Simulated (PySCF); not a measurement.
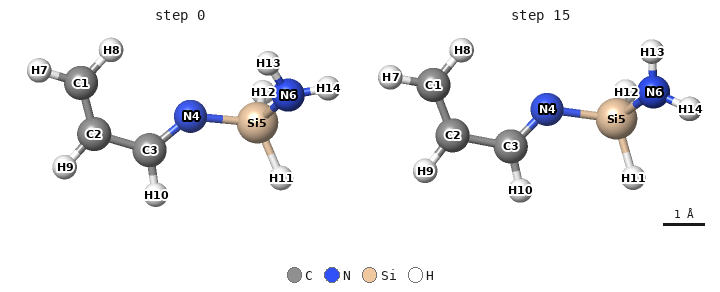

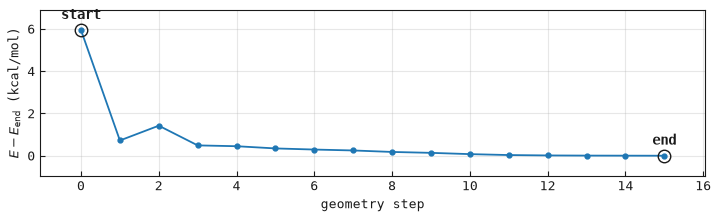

First and last geometry of a relaxation of C$_{3}$H$_{8}$N$_{2}$Si, with the history of the run. A ball-and-stick model, seen at a tilt.

The start comes from GFN2-xTB. Its atoms were then displaced at random by about 0.01 Å.

Level of theory: PBE0-D3(BJ)/def2-SVP geometry optimisation, gas phase in PySCF 2.14.0, density-fitted response routines. 

### What do the curves and the structures tell?

It converged. Over 15 geometry steps the energy falls by 5.94 kcal/mol. The largest move after the best rigid fit is that of H13, 0.70 Å. By element the largest moves are H 0.70 Å, C 0.19 Å, N 0.19 Å, Si 0.11 Å. Some distances before and after: N4–Si5 1.687 → 1.744 Å, Si5–H12 1.453 → 1.498 Å, C2–C3 1.443 → 1.476 Å, C1–C2 1.305 → 1.337 Å. Among the angles between lasting bonds that change: C3–N4–Si5 134.1° → 126.5°, N4–Si5–N6 101.6° → 108.4°, N4–Si5–H11 118.7° → 113.7°. Among other motions, groups turn about Si5–N6 by about 35°.

Run time: the PBE0-D3(BJ)/def2-SVP geometry optimisation behind this (14 atoms in its input) took 91 s of wall time on one thread of Arm Neoverse V1, with a peak memory of 0.53 GiB. The host was shared with other jobs, which can slow a run.
